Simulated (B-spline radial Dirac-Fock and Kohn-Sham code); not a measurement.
Einsteinium (Z = 99). Method: a Dirac–Hartree–Slater potential of the neutral atom, no hole, surface-current nucleus (computed with a B-spline radial atomic code).

Before looking at the plot, say what to expect. Its caption: Total internal conversion coefficients against transition energy, at the marked points and joined by straight lines (also across edges). The total sums all shells and leaves out internal pair formation.

E1 goes from 4.71 at 16.1 keV to 0.00567 at 924 keV; E2 goes from 48100 at 16.1 keV to 0.0192 at 924 keV; E3 goes from 1.24 × 10⁷ at 16.1 keV to 0.0520 at 924 keV; E4 goes from 3.19 × 10⁹ at 16.1 keV to 0.124 at 924 keV.

The computed plot:

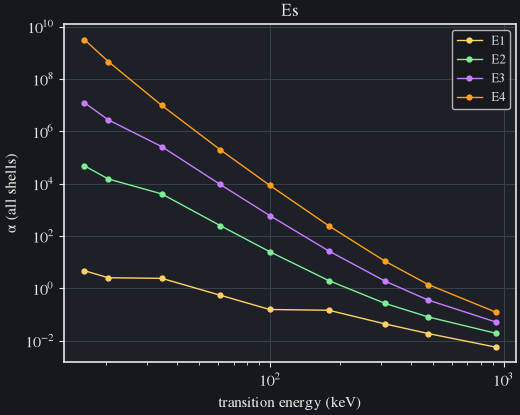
